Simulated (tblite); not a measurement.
**C₂H₈O₂Si: frequency calculation**

- system: C₂H₈O₂Si (silane, dimethoxy-), SMILES CO[SiH2]OC
- method: GFN2-xTB harmonic vibrations, gas phase (tblite 0.8.0)

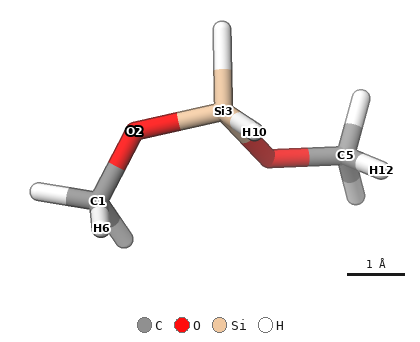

The structure (stick view, seen at a tilt; atoms are numbered from 1 in the order of the input).

### Results in brief

- outcome: converged
- total energy: −498.3077 eV
- zero-point energy: 62.0490 kcal/mol
- hardware: 1 CPU thread, shared host
- peak memory: 0.19 GiB

### Input
```
{"job": {"kind": "ir", "xc": "GFN2-xTB", "basis": "xTB"}, "charge": 0, "multiplicity": 1}
C      2.328384     0.376503    -0.208186
O      1.539115    -0.505247     0.533707
Si    -0.004968    -0.391761     0.979172
O     -0.879178    -0.117535    -0.363375
C     -2.265042    -0.052507    -0.497844
H      2.523999     1.289192     0.360779
H      1.839707     0.643663    -1.147088
H      3.275632    -0.121069    -0.422482
H     -0.212716    -1.714718     1.547320
H     -0.249250     0.699728     1.929566
H     -2.726065    -1.002057    -0.214363
H     -2.684348     0.736423     0.131909
H     -2.494045     0.160359    -1.543162
```

The first line tells a small driver script what to run in tblite; the rest is the geometry in Å.

Launch command:
```bash
OMP_NUM_THREADS=1 python <driver script> task.json out
```

### Log
```
mode    cm-1     km/mol
  1      67.7      3.79
  2      86.1      1.17
  3     100.4      0.40
  4     120.3      4.85
  5     172.8      5.53
  6     220.2      3.96
  7     332.2     26.93
  8     584.8    175.69
  9     621.4      5.82
 10     726.3     74.81
 11     766.0     78.86
 12     804.5    214.28
 13     832.4    307.30
 14    1129.5      5.57
 15    1137.3      4.35
 16    1140.9     82.75
 17    1142.6     63.83
 18    1161.4    230.94
 19    1175.3    106.33
 20    1411.9      0.37
 21    1419.8      0.11
 22    1481.4      3.50
 23    1482.2      4.30
 24    1486.2      2.61
 25    1490.1      2.22
 26    2202.5    330.07
 27    2329.0    223.78
 28    2943.0     24.64
 29    2944.3     64.41
 30    2957.6     46.16
 31    2965.8     34.26
 32    2981.9     31.53
 33    2986.2     26.53
ZPE 259.613  H(298)-E 283.498  G(298)-E 175.507 kJ/mol  S 362.20 J/(mol K)
```

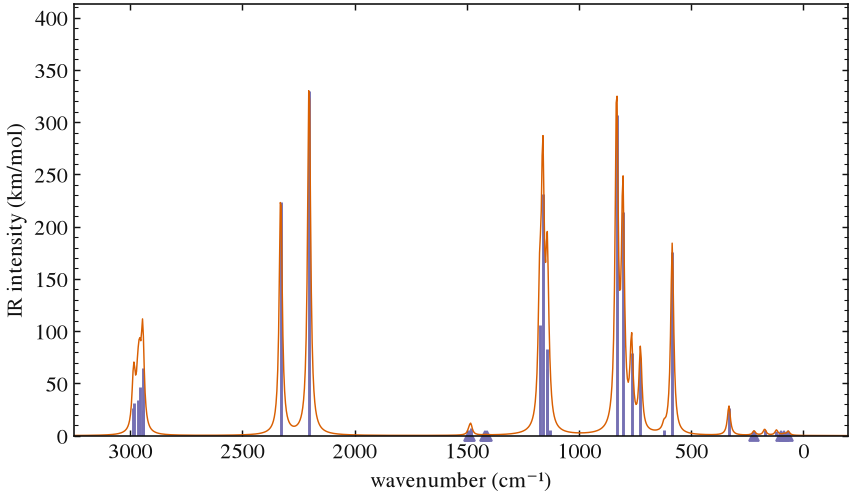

Harmonic infrared spectrum, unscaled: sticks (degenerate modes added up, dark ones marked on the axis) with a Lorentzian envelope of 16 cm⁻¹ full width, scaled to the tallest stick. 33 modes from 68 to 2986 cm⁻¹, none imaginary. The strongest line is at 2202 cm⁻¹ (330 km/mol).

The GFN2-xTB harmonic vibrations run behind this (13 atoms in its input) needed 0.35 s (wall time) on one thread of AMD EPYC 7R43. The machine was shared with other jobs.
